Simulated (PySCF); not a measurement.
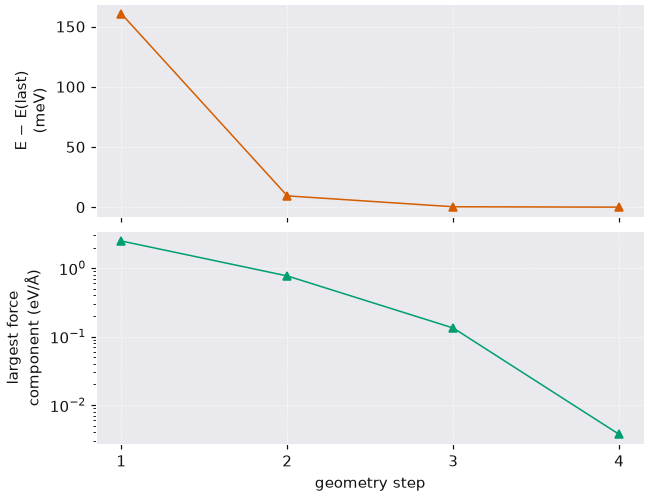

History of a geometry optimisation. The start has point group C2v, which is kept. A held symmetry can leave a saddle point.

IO2 molecule, multiplicity 2; UKS-based PBE0, I def2-TZVP with ECP28, O def2-TZVP; non-relativistic Hamiltonian with scalar-relativistic core potentials; density fitting in PySCF.

How did it end, and what did it gain?

The optimisation met its thresholds at geometry 4, counting the start as the first. The energy fell by about 160 meV from the first step to the last. The largest force component goes from about 2.5 eV/Å at the start to 4 × 10⁻³ eV/Å at the end.

Cost: the PySCF run behind this (3 atoms in its input) took 5.4 s of wall time on 4 threads (processor not recorded).
